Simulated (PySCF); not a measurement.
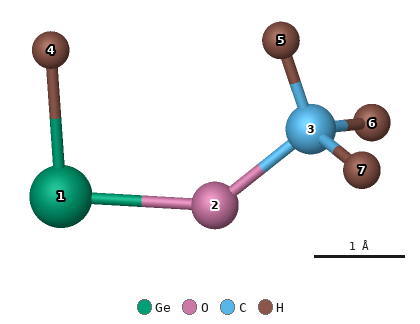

Figure 1. The structure as given in the input (ball-and-stick view, seen at a tilt; atoms are numbered from 1 in the order of the input). Sticks mark near contacts. Bond lengths as drawn: C–H 1.08 to 1.12 Å, C–O 1.41 Å, Ge–H 1.71 Å and Ge–O 1.72 Å.

Geometry relaxation of CH4GeO

The run: geometry relaxation of CH4GeO. Method and program: PBE0-D3(BJ)/def2-SVP geometry optimisation, gas phase (PySCF 2.14.0).

### Input file
```
{"job": {"xc": "PBE0", "basis": "def2-SVP", "d3": "d3bj", "grid": 2, "kind": "geom", "shake": 0.01}, "charge": 0, "multiplicity": 1}
Ge    -1.540612    -0.620328     1.309241
O      0.035824    -0.669551     0.616261
C      0.748157     0.013013    -0.385385
H     -2.115588     0.683565     0.356680
H      0.160155     0.792456    -0.849452
H      1.076180    -0.694140    -1.144651
H      1.666502     0.460982     0.074458
```

The first line tells a small driver script what to run in PySCF; the rest is the geometry in Å.

Run on 1 CPU thread, shared host.

Launch command:
```bash
OMP_NUM_THREADS=1 python <driver script> task.json out
```

### What the program printed
```
step   0  E = -2191.97335587  max force = 0.028951
step   1  E = -2191.97776064  max force = 0.005865
step   2  E = -2191.97797795  max force = 0.001374
step   3  E = -2191.97799375  max force = 0.000263
step   4  E = -2191.97799445  max force = 0.000121
optimisation converged
```

### Trajectory as extended XYZ (Å, eV, eV/Å), 5 frames, from step=0 to step=4
```
7
Properties=species:S:1:pos:R:3:forces:R:3 step=0 energy=-59646.63313
Ge   -1.5406   -0.6203    1.3092   -1.4816   0.8399  -0.0737
O     0.0358   -0.6695    0.6163    1.4887  -0.1810  -0.6386
C     0.7482    0.0130   -0.3854    0.5451  -0.1683   1.2233
H    -2.1156    0.6836    0.3567    0.2828  -0.6434   0.4587
H     0.1602    0.7925   -0.8495   -0.4841   0.6132  -0.3213
H     1.0762   -0.6941   -1.1446    0.1133  -0.3139  -0.3519
H     1.6665    0.4610    0.0745   -0.4642  -0.1464  -0.2964
7
Properties=species:S:1:pos:R:3:forces:R:3 step=1 energy=-59646.75299
Ge   -1.5799   -0.5735    1.2813    0.2639   0.2068  -0.3016
O     0.0860   -0.7260    0.6501   -0.2762  -0.1349   0.2275
C     0.7229    0.0044   -0.3529    0.0469  -0.0353   0.0578
H    -1.9411    0.6711    0.2820   -0.0619  -0.1320   0.1449
H     0.0701    0.7831   -0.7862   -0.0271   0.0417  -0.0191
H     1.0461   -0.6768   -1.1563    0.0227  -0.0024  -0.0796
H     1.6265    0.4836    0.0593    0.0317   0.0562  -0.0300
7
Properties=species:S:1:pos:R:3:forces:R:3 step=2 energy=-59646.75891
Ge   -1.5742   -0.5571    1.2726    0.0553  -0.0547   0.0238
O     0.0859   -0.7291    0.6520   -0.0707  -0.0075   0.0398
C     0.7310   -0.0003   -0.3507    0.0035   0.0293  -0.0271
H    -1.9797    0.6648    0.2915    0.0189   0.0321  -0.0353
H     0.0796    0.7838   -0.7800    0.0106   0.0052  -0.0109
H     1.0496   -0.6760   -1.1634   -0.0060  -0.0014   0.0036
H     1.6384    0.4799    0.0552   -0.0117  -0.0030   0.0060
7
Properties=species:S:1:pos:R:3:forces:R:3 step=3 energy=-59646.75934
Ge   -1.5740   -0.5607    1.2722    0.0094  -0.0019   0.0007
O     0.0843   -0.7311    0.6529   -0.0097  -0.0045  -0.0005
C     0.7278    0.0000   -0.3502    0.0135   0.0087  -0.0121
H    -1.9659    0.6678    0.2890   -0.0022   0.0043  -0.0028
H     0.0763    0.7829   -0.7818   -0.0026  -0.0037   0.0051
H     1.0490   -0.6755   -1.1620   -0.0036  -0.0005   0.0057
H     1.6331    0.4825    0.0572   -0.0048  -0.0024   0.0037
7
Properties=species:S:1:pos:R:3:forces:R:3 step=4 energy=-59646.75935
Ge   -1.5735   -0.5605    1.2719    0.0005   0.0024  -0.0007
O     0.0841   -0.7319    0.6520   -0.0059  -0.0062   0.0015
C     0.7280    0.0000   -0.3504    0.0053   0.0051  -0.0056
H    -1.9655    0.6688    0.2886    0.0004  -0.0008   0.0017
H     0.0758    0.7826   -0.7812    0.0000  -0.0005   0.0008
H     1.0492   -0.6754   -1.1620    0.0002   0.0004   0.0011
H     1.6326    0.4824    0.0582   -0.0005  -0.0003   0.0011
```

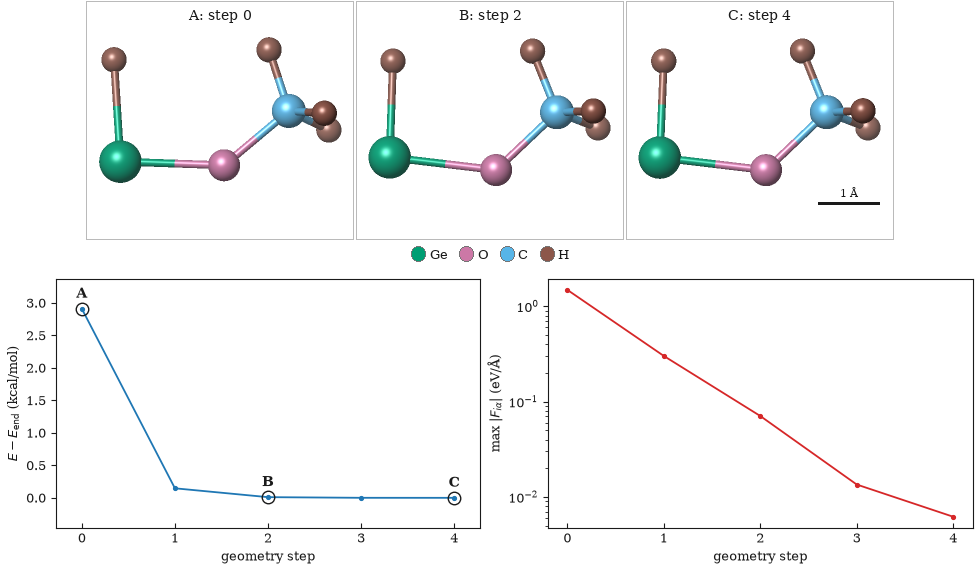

Figure 2. Frames of the relaxation (ball-and-stick view, seen at a tilt) above the curves, on which the letters mark them (steps are counted from 0).

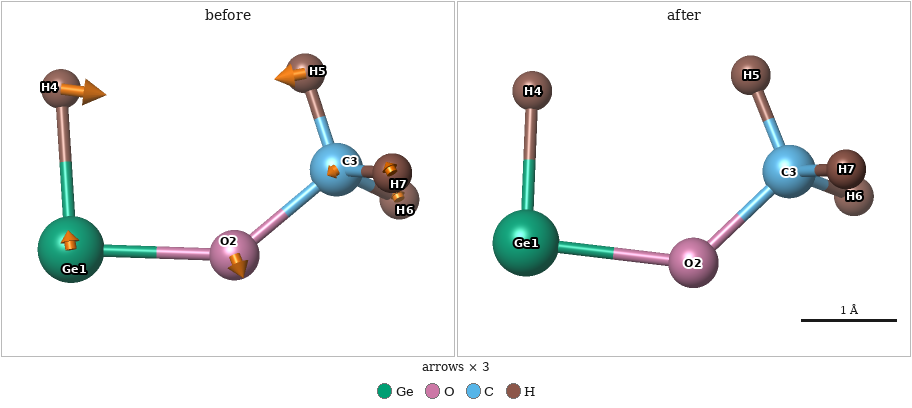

Figure 3. Before (left) and after (right) the relaxation, at one scale (ball-and-stick view, seen at a tilt). The orange arrows give the displacements, magnified 3 times. After 4 geometry steps the energy has fallen by 2.91 kcal/mol. Largest force component: 1.5 eV/Å at the start, 0.0062 eV/Å at the end. The largest move after the best rigid fit is that of H4, 0.16 Å. By element the largest moves are H 0.16 Å, O 0.09 Å, Ge 0.07 Å, C 0.04 Å. Among the contacts that change: Ge1–H4 1.714 → 1.622 Å, Ge1–O2 1.723 → 1.778 Å, C3–H5 1.081 → 1.106 Å, C3–H7 1.120 → 1.104 Å. Among the angles that change: Ge1–O2–C3 137.4° → 129.0°. (Atoms are counted from 1 in the order of the input.)

### Key numbers

| quantity | value |
| --- | --- |
| outcome | converged |
| total energy | −2191.977994 hartree |
| dipole moment | 1.06 D |
| point group | Cs |
| wall time | 13 s |
| peak memory | 0.41 GiB |

Hardware used: one thread of Arm Neoverse V1. The machine was shared with other jobs.
